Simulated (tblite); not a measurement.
## Run report: C₂H₁₀BFSi₃, geometry relaxation

The run: geometry relaxation of C₂H₁₀BFSi₃. Method and program: GFN2-xTB geometry optimisation, gas phase (tblite 0.8.0).

It belongs to a series of runs on one base structure; here: C replaced by Si.

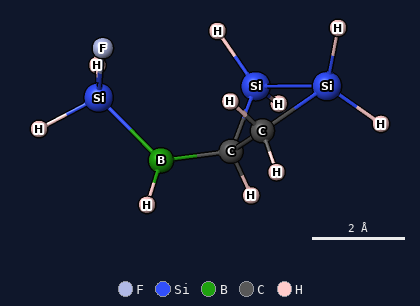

Fig. 1: The input geometry (ball-and-stick view, seen at a tilt).

The input:
```
{"job": {"kind": "relax", "xc": "GFN2-xTB", "basis": "xTB"}, "charge": 0, "multiplicity": 1}
F     -2.206700    -1.024300     1.972200
Si    -2.549400    -0.354400     0.448600
B     -1.156700    -0.724300    -0.837200
C      0.262600    -0.067300    -0.873200
C      1.200600    -0.867700     0.038000
Si     2.368900     0.513700     0.507300
Si     0.501700     1.563400    -0.067300
H     -2.885300     1.062800     0.543200
H     -3.757500    -1.055200    -0.024600
H     -1.277000    -1.754400    -1.426000
H      0.646900    -0.080100    -1.917100
H      0.622900    -1.238800     0.900900
H      1.657700    -1.675800    -0.558800
H      2.711200     0.512600     1.926600
H      3.488200     0.640000    -0.418000
H      0.711500     2.673800    -1.006200
H     -0.346700     1.888100     1.080500
```

The first line tells a small driver script what to run in tblite; the rest is the geometry in Å.

Machine: 1 CPU thread, shared host.

Run as:
```bash
OMP_NUM_THREADS=1 python <driver script> task.json out
```

Log:
```
step      E/eV     max force
  0    -557.88072    3.047
  1    -558.14027    1.063
  2    -558.25701    0.835
  3    -558.37632    0.993
  4    -558.44817    0.615
  5    -558.49194    0.445
  6    -558.52278    0.390
  7    -558.55467    0.458
  8    -558.58123    0.402
  9    -558.60411    0.379
 10    -558.61854    0.281
 11    -558.62845    0.237
 12    -558.63534    0.173
 13    -558.63945    0.137
 14    -558.64251    0.113
 15    -558.64506    0.148
 16    -558.64697    0.118
 17    -558.64836    0.097
 18    -558.64952    0.104
 19    -558.65061    0.085
 20    -558.65150    0.080
 21    -558.65211    0.060
 22    -558.65263    0.067
 23    -558.65323    0.079
 24    -558.65394    0.087
 25    -558.65464    0.086
 26    -558.65526    0.072
 27    -558.65585    0.066
 28    -558.65648    0.064
 29    -558.65712    0.060
 30    -558.65774    0.065
 31    -558.65847    0.084
 32    -558.65951    0.102
 33    -558.66097    0.098
 34    -558.66264    0.095
 35    -558.66411    0.080
 36    -558.66514    0.067
 37    -558.66595    0.068
 38    -558.66696    0.069
 39    -558.66837    0.107
 40    -558.67029    0.127
 41    -558.67263    0.167
 42    -558.67524    0.155
 43    -558.67805    0.135
 44    -558.68113    0.152
 45    -558.68481    0.169
 46    -558.68888    0.216
 47    -558.69254    0.180
 48    -558.69582    0.149
 49    -558.69924    0.173
 50    -558.69551    0.348
 51    -558.70585    0.205
 52    -558.70880    0.153
 53    -558.71413    0.099
 54    -558.71517    0.096
 55    -558.72078    0.126
 56    -558.72517    0.134
 57    -558.72981    0.180
 58    -558.73423    0.206
 59    -558.74243    0.212
 60    -558.75124    0.283
 61    -558.74845    0.549
 62    -558.76608    0.282
 63    -558.77437    0.272
 64    -558.79762    0.364
 65    -558.81195    0.420
 66    -558.85532    0.516
 67    -558.87898    0.495
 68    -558.89579    0.539
 69    -558.90892    0.303
 70    -558.91602    0.202
 71    -558.92753    0.221
 72    -558.94253    0.333
 73    -558.95534    0.374
 74    -558.97262    0.255
 75    -558.98253    0.179
 76    -558.98767    0.180
 77    -558.99156    0.220
 78    -558.99536    0.179
 79    -559.00005    0.125
 80    -559.00159    0.103
 81    -559.00337    0.084
 82    -559.00502    0.103
 83    -559.00704    0.147
 84    -559.00907    0.130
 85    -559.01066    0.098
 86    -559.01160    0.071
 87    -559.01218    0.055
 88    -559.01277    0.061
 89    -559.01355    0.057
 90    -559.01439    0.076
 91    -559.01508    0.081
 92    -559.01562    0.067
 93    -559.01621    0.058
 94    -559.01705    0.085
 95    -559.01815    0.105
 96    -559.01926    0.092
 97    -559.02010    0.074
 98    -559.02066    0.079
 99    -559.02120    0.074
100    -559.02190    0.051
101    -559.02273    0.060
102    -559.02345    0.055
103    -559.02392    0.045
104    -559.02420    0.035
105    -559.02440    0.031
106    -559.02461    0.031
107    -559.02479    0.037
108    -559.02497    0.044
109    -559.02514    0.041
110    -559.02529    0.023
111    -559.02537    0.016
112    -559.02542    0.014
113    -559.02546    0.017
114    -559.02552    0.019
115    -559.02560    0.021
116    -559.02568    0.025
117    -559.02574    0.020
118    -559.02579    0.018
119    -559.02583    0.018
120    -559.02586    0.012
121    -559.02589    0.010
```

Trajectory as extended XYZ (Å, eV, eV/Å), 6 of the 122 frames kept, from step=0 to step=121:
```
17
Properties=species:S:1:pos:R:3:forces:R:3 step=0 energy=-557.88072
F    -2.2067   -1.0243    1.9722   -0.3810   0.7570  -1.3330
Si   -2.5494   -0.3544    0.4486   -0.1400  -0.6380   0.6080
B    -1.1567   -0.7243   -0.8372    0.6690  -1.2590   0.1400
C     0.2626   -0.0673   -0.8732   -1.3820  -0.6440  -1.5890
C     1.2006   -0.8677    0.0380    0.0500  -1.5080  -0.5250
Si    2.3689    0.5137    0.5073    1.5840   0.3510   1.1080
Si    0.5017    1.5634   -0.0673   -0.2460   3.0290   0.2240
H    -2.8853    1.0628    0.5432   -0.1350   0.0890   0.4370
H    -3.7575   -1.0552   -0.0246   -0.1130   0.0550   0.4410
H    -1.2770   -1.7544   -1.4260   -0.0190   0.3530  -0.1930
H     0.6469   -0.0801   -1.9171    0.0630   0.0500   0.4910
H     0.6229   -1.2388    0.9009    0.4580  -0.2610  -0.3830
H     1.6577   -1.6758   -0.5588   -0.3810  -0.2030   0.7020
H     2.7112    0.5126    1.9266    0.3580  -0.1800   0.0100
H     3.4882    0.6400   -0.4180    0.2320  -0.1750   0.0870
H     0.7115    2.6738   -1.0062   -0.4060   0.1120  -0.0120
H    -0.3467    1.8881    1.0805   -0.2110   0.0710  -0.2110
17
Properties=species:S:1:pos:R:3:forces:R:3 step=24 energy=-558.65394
F    -2.2358   -0.9386    1.8873    0.0200   0.0230  -0.0030
Si   -2.5978   -0.4118    0.3853   -0.0060  -0.0460   0.0390
B    -1.1097   -0.8255   -0.8213   -0.0390  -0.0210  -0.0410
C     0.2293   -0.0272   -0.8778   -0.0220  -0.0190  -0.0320
C     1.2036   -0.8756    0.0117    0.0300   0.0010   0.0200
Si    2.4165    0.5180    0.5794    0.0240  -0.0560   0.0320
Si    0.5369    1.7099   -0.0999    0.0120   0.0860   0.0050
H    -2.9194    0.9986    0.6288   -0.0140   0.0280   0.0180
H    -3.8872   -1.0750    0.1560    0.0030  -0.0260   0.0040
H    -1.1961   -1.7573   -1.5398    0.0100   0.0020  -0.0150
H     0.6560   -0.0254   -1.8871    0.0180   0.0180  -0.0260
H     0.6719   -1.2873    0.8727    0.0120  -0.0040  -0.0040
H     1.6268   -1.7218   -0.5291   -0.0200   0.0080   0.0140
H     2.9136    0.3460    1.9515   -0.0290   0.0030  -0.0150
H     3.6170    0.5214   -0.2750   -0.0330   0.0100   0.0160
H     0.5096    2.7999   -1.0894    0.0170  -0.0240  -0.0040
H    -0.4423    2.0635    0.9358    0.0170   0.0170  -0.0060
17
Properties=species:S:1:pos:R:3:forces:R:3 step=48 energy=-558.69582
F    -1.8424   -0.8219    1.9449   -0.0140   0.0870  -0.0620
Si   -2.4974   -0.5155    0.4782   -0.0060  -0.0340  -0.0030
B    -1.1594   -0.7227   -0.9354    0.0980  -0.0140  -0.0230
C     0.2083    0.0264   -0.9469    0.0280   0.0700   0.0160
C     1.0847   -0.8744   -0.0018   -0.0230   0.0230  -0.0350
Si    2.3147    0.4490    0.6865   -0.0410   0.0680  -0.0140
Si    0.5914    1.7694   -0.1833    0.0730  -0.0010   0.0720
H    -3.0725    0.8265    0.6392    0.0080   0.0060   0.0660
H    -3.6298   -1.4482    0.5005   -0.0130  -0.0210   0.0200
H    -1.3374   -1.5155   -1.7914   -0.0500   0.0500  -0.0170
H     0.6831    0.0192   -1.9367   -0.0110  -0.0550   0.0390
H     0.4789   -1.2865    0.8089    0.0400   0.0620   0.0130
H     1.4937   -1.7347   -0.5315    0.0610   0.0440  -0.0090
H     2.6919    0.2573    2.0951   -0.0610  -0.0160  -0.0500
H     3.5934    0.4507   -0.0493   -0.0490  -0.0570   0.0070
H     0.8212    2.8101   -1.2113   -0.0520  -0.1270   0.0590
H    -0.4295    2.3229    0.7231    0.0140  -0.0860  -0.0800
17
Properties=species:S:1:pos:R:3:forces:R:3 step=73 energy=-558.95534
F    -1.3431   -0.1400    1.7987   -0.1540  -0.0490   0.0090
Si   -2.3361   -0.5381    0.5489    0.1290  -0.0680   0.0970
B    -1.2897   -0.3397   -1.0822    0.0520  -0.0610  -0.0660
C     0.2379   -0.2123   -1.0108   -0.0030   0.1110   0.0390
C     1.0974   -1.0175    0.0030    0.0170  -0.0200  -0.1790
Si    2.1614    0.3495    0.8347   -0.0020   0.0970  -0.0990
Si    0.5786    1.6220   -0.3030   -0.1040  -0.1370   0.2420
H    -3.4276    0.4159    0.7826   -0.0430  -0.0260   0.0290
H    -2.8182   -1.8702    0.9482   -0.0070   0.0640   0.0380
H    -1.8479   -0.2324   -2.1235    0.1850   0.1320   0.1010
H     0.7517   -0.2336   -1.9785   -0.0800  -0.0180   0.0190
H     0.4796   -1.5332    0.7349   -0.0630   0.0180   0.0130
H     1.6455   -1.7925   -0.5332    0.0550  -0.0570   0.0720
H     2.1824    0.3346    2.2964    0.0290  -0.0460   0.0580
H     3.5713    0.4056    0.3806   -0.1600  -0.0480   0.0430
H     0.8859    2.5079   -1.4137    0.0350   0.2350  -0.2890
H    -0.5363    2.2858    0.4060    0.1130  -0.1270  -0.1290
17
Properties=species:S:1:pos:R:3:forces:R:3 step=97 energy=-559.02010
F    -1.4028   -0.0792    1.8936   -0.0360  -0.0300  -0.0570
Si   -2.2870   -0.5668    0.5975   -0.0410  -0.0380   0.0140
B    -1.2635   -0.2169   -1.0281   -0.0160   0.0480   0.0200
C     0.2583   -0.2402   -1.0374   -0.0170  -0.0090   0.0080
C     1.0866   -1.0429   -0.0084    0.0110  -0.0060  -0.0150
Si    2.1024    0.3399    0.8541   -0.0320   0.0020   0.0090
Si    0.6175    1.6182   -0.4023    0.0020   0.0120  -0.0040
H    -3.5126    0.2119    0.8189   -0.0140   0.0070   0.0300
H    -2.6200   -1.9520    0.9665    0.0270   0.0200   0.0160
H    -1.8063    0.1625   -2.0043    0.0090  -0.0200  -0.0090
H     0.7269   -0.3059   -2.0222    0.0000   0.0110   0.0190
H     0.4381   -1.5515    0.7050   -0.0120   0.0100  -0.0110
H     1.6656   -1.8242   -0.5009    0.0280   0.0050   0.0020
H     2.0590    0.3131    2.3181    0.0000   0.0130   0.0030
H     3.5199    0.3661    0.4634    0.0390  -0.0050  -0.0080
H     0.9277    2.4753   -1.5584    0.0260   0.0040  -0.0140
H    -0.5167    2.3048    0.2339    0.0280  -0.0230  -0.0030
17
Properties=species:S:1:pos:R:3:forces:R:3 step=121 energy=-559.02589
F    -1.4253   -0.0786    1.8965   -0.0090   0.0000   0.0030
Si   -2.3014   -0.5939    0.6084    0.0020  -0.0020   0.0040
B    -1.2855   -0.1797   -1.0089   -0.0050  -0.0040  -0.0010
C     0.2383   -0.2185   -1.0330    0.0060   0.0050   0.0010
C     1.0680   -1.0315   -0.0113   -0.0010   0.0000  -0.0030
Si    2.0905    0.3391    0.8640   -0.0020  -0.0020  -0.0040
Si    0.6649    1.6355   -0.4373    0.0020   0.0090  -0.0010
H    -3.5690    0.1018    0.8695    0.0050  -0.0030  -0.0040
H    -2.5356   -2.0029    0.9614    0.0010   0.0050   0.0060
H    -1.8275    0.2086   -1.9816   -0.0030   0.0010  -0.0050
H     0.6873   -0.3043   -2.0249    0.0010   0.0020  -0.0020
H     0.4189   -1.5524    0.6922    0.0010  -0.0010  -0.0040
H     1.6556   -1.8015   -0.5119   -0.0020  -0.0010   0.0010
H     2.0039    0.3467    2.3260   -0.0020  -0.0010   0.0040
H     3.5210    0.3151    0.5155    0.0060   0.0010   0.0020
H     1.0423    2.4559   -1.6015   -0.0030  -0.0090   0.0010
H    -0.4533    2.3727    0.1659    0.0020   0.0000   0.0030
```

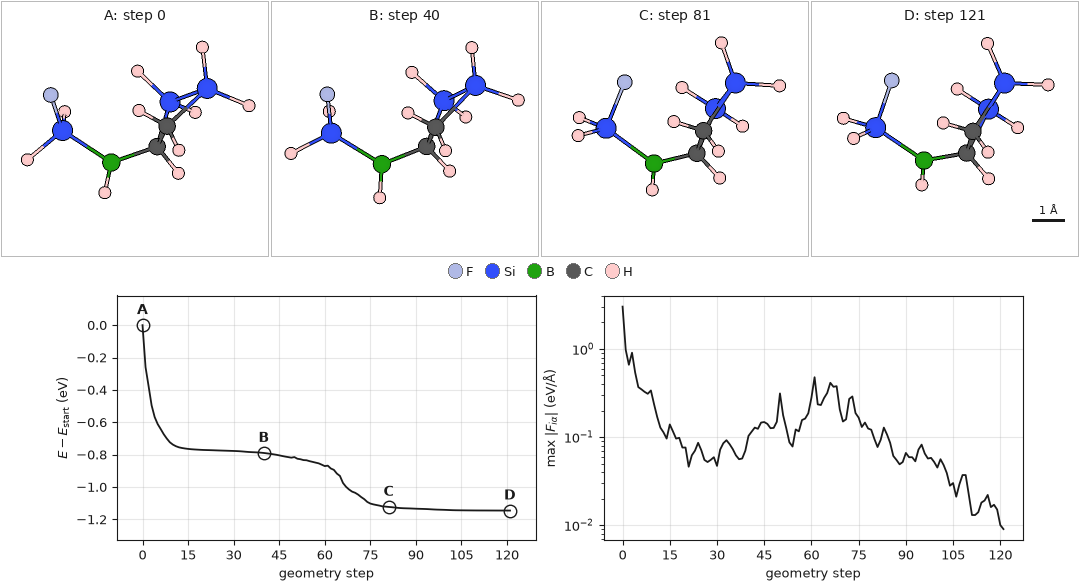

Fig. 2: Frames of the relaxation (ball-and-stick view, seen at a tilt) above the curves, on which the letters mark them (steps are counted from 0).

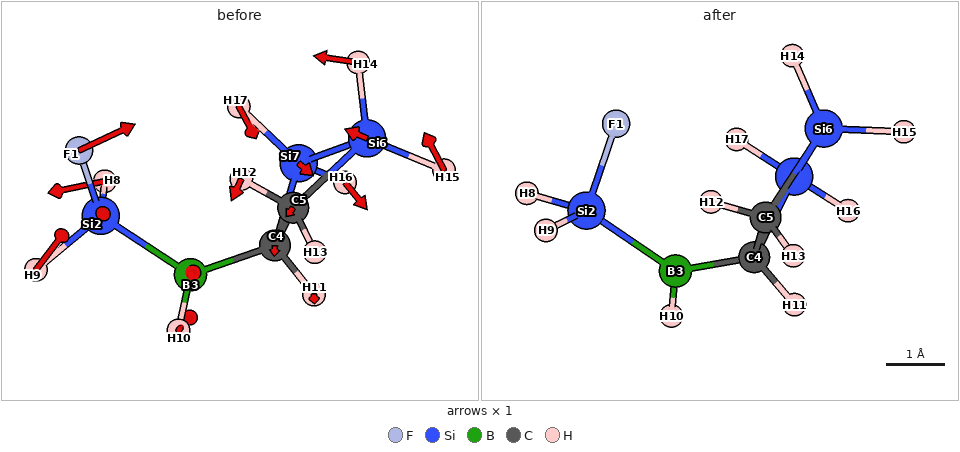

Fig. 3: Before (left) and after (right) the relaxation, at one scale (ball-and-stick view, seen at a tilt). The red arrows give the displacements, at true length. The largest move after the best rigid fit is that of H10, 2.16 Å. Largest moves by element: H 2.16 Å, F 1.20 Å, B 0.61 Å, Si 0.47 Å, C 0.22 Å. Among the contacts that change: C4–Si7 1.835 → 1.994 Å, Si6–Si7 2.218 → 2.325 Å, F1–Si2 1.699 → 1.641 Å, C5–Si6 1.869 → 1.921 Å. Among the angles that change: B3–C4–Si7 118.8° → 100.7°, B3–C4–C5 108.8° → 122.6°, Si6–Si7–H16 113.8° → 126.6°. After 121 geometry steps the energy has fallen by 1.145 eV. Largest force component: 3 eV/Å at the start, 0.009 eV/Å at the end. (Atoms are counted from 1 in the order of the input.)

Results in brief:

| quantity | value |
| --- | --- |
| outcome | converged |
| total energy | −559.0259 eV |
| wall time | 3.4 s |
| peak memory | 0.18 GiB |

Hardware: one thread of Intel Xeon at 2.5 GHz. The machine was shared with other jobs.
